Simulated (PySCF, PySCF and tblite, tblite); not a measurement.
# Pd(PH3)2(C3H6) (C₃H₁₂P₂Pd): a path driven as spin, and NMR exchange, part 2 of 2

PySCF and tblite. Atoms count from 0.

### 6 Shieldings, start: PBE0/def2-TZVP+pcSseg-1

The job: settings as JSON, then the geometry in Å.

```
{"job": {"kind": "nmr", "xc": "PBE0", "basis": {"default": "pcSseg-1", "Pd": "def2-TZVP"}, "pop": false}, "charge": 0, "multiplicity": 1}
Pd     0.387360     0.196640    -0.337513
P      2.688435     0.504357    -0.615225
H      3.433856     1.517028    -0.022334
H      3.053513     0.873839    -1.906310
H      3.713280    -0.428526    -0.500936
P     -0.665658     2.263793     0.034508
H     -0.460708     2.861711     1.273280
H     -2.026426     2.552519     0.032406
H     -0.338298     3.415870    -0.669496
C     -0.067304    -1.939860    -0.572076
C     -1.217974    -1.272688    -0.229394
C     -1.696408    -1.200366     1.204126
H      0.514152    -2.458678     0.190301
H      0.109930    -2.242133    -1.603033
H     -1.975570    -1.075392    -0.991430
H     -2.307190    -0.309298     1.366226
H     -2.308111    -2.074348     1.440863
H     -0.845647    -1.178141     1.894391
```

What it wrote:

```text
coarse grid: 66200 points
cycle   1  E = -929.5352380848  dE = -7.083e+00  |g| = 3.338e+00  |ddm| = 6.092e+00
cycle   2  E = -905.9119049523  dE =  2.362e+01  |g| = 6.831e+00  |ddm| = 3.588e+01
cycle   3  E = -930.4654648064  dE = -2.455e+01  |g| = 2.157e+00  |ddm| = 3.586e+01
cycle   4  E = -931.5150399442  dE = -1.050e+00  |g| = 9.974e-01  |ddm| = 3.169e+00
cycle   5  E = -931.6114684152  dE = -9.643e-02  |g| = 6.833e-01  |ddm| = 1.465e+00
cycle   6  E = -931.7038586581  dE = -9.239e-02  |g| = 1.060e-01  |ddm| = 6.315e-01
cycle   7  E = -931.7067453875  dE = -2.887e-03  |g| = 2.381e-02  |ddm| = 1.296e-01
cycle   8  E = -931.7068621446  dE = -1.168e-04  |g| = 8.499e-03  |ddm| = 2.744e-02
cycle   9  E = -931.7068784633  dE = -1.632e-05  |g| = 1.620e-03  |ddm| = 9.421e-03
cycle  10  E = -931.7068789602  dE = -4.970e-07  |g| = 6.195e-04  |ddm| = 2.048e-03
final grid: 136344 points
cycle  11  E = -931.7069109532  dE =  7.138e-08  |g| = 9.528e-04  |ddm| = 2.153e-03
cycle  12  E = -931.7069106111  dE =  3.422e-07  |g| = 1.524e-03  |ddm| = 2.137e-03
cycle  13  E = -931.7069111735  dE = -5.624e-07  |g| = 4.042e-05  |ddm| = 1.330e-03
cycle  14  E = -931.7069111738  dE = -3.261e-10  |g| = 1.034e-05  |ddm| = 4.926e-05
converged SCF energy = -931.7069111738

GIAO shielding tensors (ppm)
atom      isotropic    diamagn.    paramagn.     s11        s22        s33       span
  0 Pd         nan         nan         nan        nan        nan        nan        nan
  1 P      561.726     967.289    -405.564    512.587    580.532    592.058     79.471
  2 H       28.987      29.055      -0.068     22.734     25.625     38.603     15.869
  3 H       28.667      29.069      -0.401     23.018     24.677     38.307     15.289
  4 H       28.909      28.874       0.035     22.693     24.960     39.073     16.379
  5 P      563.906     967.874    -403.968    517.133    578.326    596.261     79.128
  6 H       28.831      29.895      -1.064     23.229     24.924     38.340     15.111
  7 H       29.023      29.948      -0.926     22.986     25.322     38.760     15.774
  8 H       28.900      29.354      -0.454     22.647     25.349     38.703     16.056
  9 C      123.166     252.558    -129.392     71.250    136.821    161.427     90.177
 10 C      106.837     253.445    -146.608     45.840    106.807    167.863    122.024
 11 C      162.492     246.156     -83.664    145.856    155.029    186.592     40.737
 12 H       27.785      30.767      -2.982     21.789     25.353     36.212     14.423
 13 H       28.296      30.196      -1.901     21.002     25.775     38.110     17.108
 14 H       26.967      31.732      -4.765     22.663     24.241     33.997     11.335
 15 H       29.955      30.438      -0.482     23.696     30.077     36.094     12.398
 16 H       29.711      27.497       2.214     23.663     26.414     39.055     15.392
 17 H       30.208      30.313      -0.105     24.600     29.413     36.610     12.011
```

Run time: 32 s. Hardware: 1 thread of Arm Neoverse V1, shared host; peak memory 1 GiB.

Key values: HOMO -5.78 eV, LUMO -0.04 eV; dipole 1.69 D.

### 7 Shieldings, saddle of leg 1: PBE0/def2-TZVP+pcSseg-1

The job: settings as JSON, then the geometry in Å.

```
{"job": {"kind": "nmr", "xc": "PBE0", "basis": {"default": "pcSseg-1", "Pd": "def2-TZVP"}, "pop": false}, "charge": 0, "multiplicity": 1}
Pd     0.568539     0.259456    -0.175084
P      2.547887     0.545594    -1.402786
H      3.632505     1.083615    -0.716770
H      2.601007     1.500116    -2.413454
H      3.335778    -0.361725    -2.104572
P     -0.467393     2.143831     0.765748
H      0.298978     2.887109     1.656827
H     -1.625951     2.270188     1.525812
H     -0.771932     3.248971    -0.021500
C      0.181670    -1.938754     0.584995
C     -0.872068    -1.572020    -0.175886
C     -2.176724    -1.071285     0.375242
H      0.139597    -1.852677     1.669041
H      1.021576    -2.482358     0.161681
H     -0.876335    -1.812574    -1.244449
H     -2.499872    -0.172996    -0.160149
H     -2.948331    -1.831468     0.237343
H     -2.088930    -0.843023     1.437963
```

What it wrote:

```text
coarse grid: 66200 points
cycle   1  E = -929.5532932664  dE = -7.133e+00  |g| = 3.317e+00  |ddm| = 5.974e+00
cycle   2  E = -906.3881046294  dE =  2.317e+01  |g| = 6.677e+00  |ddm| = 3.531e+01
cycle   3  E = -930.3847460268  dE = -2.400e+01  |g| = 2.218e+00  |ddm| = 3.529e+01
cycle   4  E = -931.4951559775  dE = -1.110e+00  |g| = 1.012e+00  |ddm| = 3.159e+00
cycle   5  E = -931.6102567013  dE = -1.151e-01  |g| = 6.285e-01  |ddm| = 1.488e+00
cycle   6  E = -931.6893170240  dE = -7.906e-02  |g| = 1.108e-01  |ddm| = 6.180e-01
cycle   7  E = -931.6923146029  dE = -2.998e-03  |g| = 2.676e-02  |ddm| = 1.273e-01
cycle   8  E = -931.6924671311  dE = -1.525e-04  |g| = 1.107e-02  |ddm| = 3.243e-02
cycle   9  E = -931.6924941577  dE = -2.703e-05  |g| = 2.826e-03  |ddm| = 1.089e-02
cycle  10  E = -931.6924959821  dE = -1.824e-06  |g| = 5.865e-04  |ddm| = 3.018e-03
final grid: 136344 points
cycle  11  E = -931.6925020431  dE = -3.070e-08  |g| = 7.297e-04  |ddm| = 2.269e-03
cycle  12  E = -931.6925019329  dE =  1.102e-07  |g| = 9.950e-04  |ddm| = 1.870e-03
cycle  13  E = -931.6925021761  dE = -2.432e-07  |g| = 8.606e-05  |ddm| = 1.061e-03
cycle  14  E = -931.6925021775  dE = -1.389e-09  |g| = 3.053e-05  |ddm| = 8.224e-05
cycle  15  E = -931.6925021777  dE = -1.371e-10  |g| = 2.133e-05  |ddm| = 4.969e-05
converged SCF energy = -931.6925021777

GIAO shielding tensors (ppm)
atom      isotropic    diamagn.    paramagn.     s11        s22        s33       span
  0 Pd         nan         nan         nan        nan        nan        nan        nan
  1 P      582.039     967.297    -385.258    551.167    579.044    615.906     64.740
  2 H       28.616      29.107      -0.491     22.715     25.199     37.933     15.219
  3 H       28.715      29.142      -0.427     22.535     25.452     38.157     15.622
  4 H       28.996      29.022      -0.026     23.402     24.760     38.827     15.426
  5 P      584.170     967.730    -383.559    554.687    580.779    617.045     62.359
  6 H       28.668      29.627      -0.959     22.770     25.155     38.079     15.309
  7 H       29.136      30.091      -0.956     23.670     25.454     38.283     14.613
  8 H       28.772      29.563      -0.791     22.777     25.098     38.440     15.663
  9 C       93.605     253.580    -159.975      5.736    118.223    156.858    151.122
 10 C       73.752     255.744    -181.992    -20.005     75.050    166.211    186.216
 11 C      155.151     246.506     -91.356    135.280    152.591    177.581     42.301
 12 H       26.930      31.064      -4.134     22.363     25.199     33.227     10.864
 13 H       25.870      30.312      -4.441     20.017     25.096     32.499     12.482
 14 H       25.876      31.921      -6.045     22.620     23.579     31.428      8.808
 15 H       29.069      30.698      -1.629     23.597     30.411     33.198      9.602
 16 H       29.370      27.197       2.173     24.211     26.468     37.431     13.220
 17 H       29.613      30.515      -0.901     26.192     28.931     33.716      7.524
```

Wall time 33 s (1 thread of Arm Neoverse V1, shared host); peak memory 0.94 GiB.

In short: HOMO -5.39 eV, LUMO -0.57 eV; dipole 0.51 D.

### 8 The path in numbers

The job: settings as JSON, then the geometry in Å.

```
{"job": {"charge": 0, "mult": 1, "kind": "path", "smiles": "C[CH]1=[CH2]->[Pd]<-1(<-[PH3])<-[PH3]", "motion": "spin", "what": "turn of an eta-2 ligand about the metal axis", "atoms": [0, 9, 10], "drives": [{"terms": [["t", [1, 0, [9, 10], 9], 0.5], ["t", [5, 0, [9, 10], 9], 0.5]], "by": 180, "n": 12}], "study": "path", "level": {"kind": "nmr", "xc": "PBE0", "basis": {"default": "pcSseg-1", "Pd": "def2-TZVP"}}, "fields": [60, 300, 400], "first": 0, "seed": 517}, "charge": 0, "multiplicity": 1}
Pd     0.387360     0.196640    -0.337513
P      2.688435     0.504357    -0.615225
H      3.433856     1.517028    -0.022334
H      3.053513     0.873839    -1.906310
H      3.713280    -0.428526    -0.500936
P     -0.665658     2.263793     0.034508
H     -0.460708     2.861711     1.273280
H     -2.026426     2.552519     0.032406
H     -0.338298     3.415870    -0.669496
C     -0.067304    -1.939860    -0.572076
C     -1.217974    -1.272688    -0.229394
C     -1.696408    -1.200366     1.204126
H      0.514152    -2.458678     0.190301
H      0.109930    -2.242133    -1.603033
H     -1.975570    -1.075392    -0.991430
H     -2.307190    -0.309298     1.366226
H     -2.308111    -2.074348     1.440863
H     -0.845647    -1.178141     1.894391
```

What it wrote:

```text
stationary points (kcal/mol above the start)
  n  kind          group   xTB      DFT    lowest mode
  0  minimum      C1       0.00     0.00      16.2
  1  saddle       C1       4.55     9.12     -49.8
  2  minimum      C1      -0.01     0.00       9.0

GFN2-xTB energies: T/K, barrier G, reaction G (kcal/mol), k forward, k back (1/s)
 150.00     4.30    -0.11   3.39e+06   2.34e+06
 200.00     4.35    -0.14   1.48e+08   1.03e+08
 250.00     4.40    -0.18   1.49e+09   1.04e+09
 298.15     4.46    -0.21   6.74e+09   4.74e+09
 350.00     4.52    -0.24   2.18e+10   1.54e+10
 400.00     4.60    -0.27   5.13e+10   3.63e+10
 500.00     4.77    -0.34   1.72e+11   1.22e+11

PBE0/pcSseg-1 Pd:def2-TZVP + D3(BJ) energies: T/K, barrier G, reaction G (kcal/mol), k forward, k back (1/s)
 150.00     8.87    -0.10      0.746      0.527
 200.00     8.92    -0.14   1.51e+03   1.07e+03
 250.00     8.97    -0.17   1.51e+05   1.07e+05
 298.15     9.02    -0.20   3.01e+06   2.15e+06
 350.00     9.09    -0.23   3.06e+07   2.19e+07
 400.00     9.17    -0.27   1.63e+08   1.17e+08
 500.00     9.34    -0.33   1.73e+09   1.24e+09
```

Barriers by level (kcal/mol; entropies in cal/(mol K)). Zero-point and thermal terms come from xTB in every row. ΔG‡ leaves symmetry out; the rate counts equivalent paths (a factor of 2); effective ΔG‡, where given, is the barrier that would give that rate by Eyring's equation alone:

| level | ΔE‡ | with zero-point | ΔH‡ | ΔS‡ | ΔG‡ (298 K) | ΔE of reaction | k at 298 K (1/s) | effective ΔG‡ |
| --- | --- | --- | --- | --- | --- | --- | --- | --- |
| GFN2-xTB | 4.55 | 4.17 | 3.93 | -1.8 | 4.46 | -0.01 | 6.7e+09 | 4.04 |
| PBE0/pcSseg-1 Pd:def2-TZVP + D3(BJ) | 9.12 | 8.74 | 8.50 | -1.8 | 9.02 | 0.00 | 3e+06 | 8.61 |

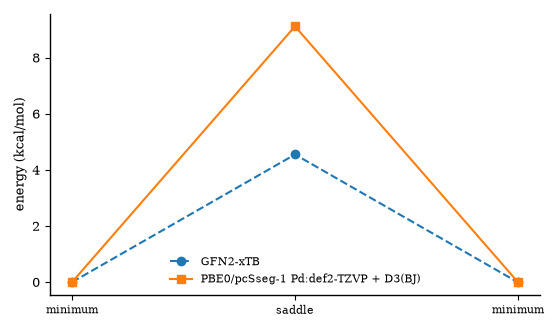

The xTB stationary points, at both levels.

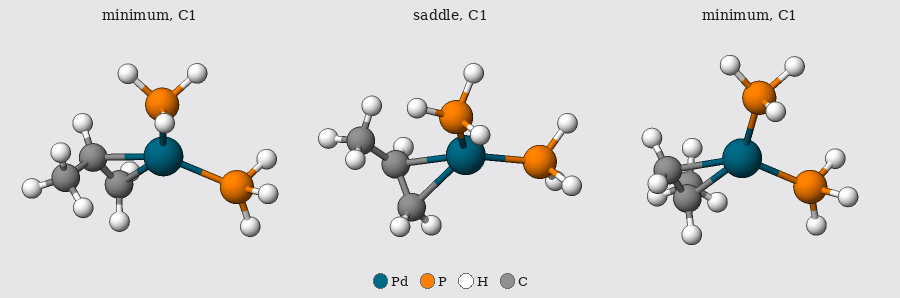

The stationary points in order.

Sites that the driver pairs across this motion, and where their lines would merge (no couplings; faster rotations or exchange between molecules can average them sooner):

| nucleus | sites: shielding (ppm) | proton frequency (MHz) | spread (Hz) | coalescence (K) | lines at 298 K |
| --- | --- | --- | --- | --- | --- |
| ³¹P | P1: 561.7; P5: 563.9 | 60 | 53 | 180 | 1 |
| ³¹P | P1: 561.7; P5: 563.9 | 300 | 265 | 192 | 1 |
| ³¹P | P1: 561.7; P5: 563.9 | 400 | 353 | 194 | 1 |
| ¹H | H2, H3, H4: 28.85; H6, H7, H8: 28.92 | 60 | 4 | 162 | 1 |
| ¹H | H2, H3, H4: 28.85; H6, H7, H8: 28.92 | 300 | 19 | 173 | 1 |
| ¹H | H2, H3, H4: 28.85; H6, H7, H8: 28.92 | 400 | 25 | 175 | 1 |

### 9 Summary of results

This closing draws on all 2 parts.

| quantity | value |
| --- | --- |
| barrier (PBE0/pcSseg-1 Pd:def2-TZVP + D3(BJ)) | ΔE‡ 9.1, ΔG‡(298 K) 9.0 kcal/mol |
| barrier (GFN2-xTB) | ΔE‡ 4.5 kcal/mol |
| rate at 298 K | 3e+06 s⁻¹ |
| end of the path | the start, renumbered or mirrored |
| coalescence of ³¹P P1 | 194 K at 400 MHz |

**Reading.** DFT puts the top 9.1 kcal/mol above the start (xTB: 4.5); the rate from the DFT barrier is 3e+06 s⁻¹ at 298 K. An error of 1.4 kcal/mol changes that rate tenfold. The ³¹P lines of P1 and its partners, 353 Hz apart at 400 MHz, merge at 194 K, so by this path alone the exchange at 298 K is fast for them; other paths were not followed.
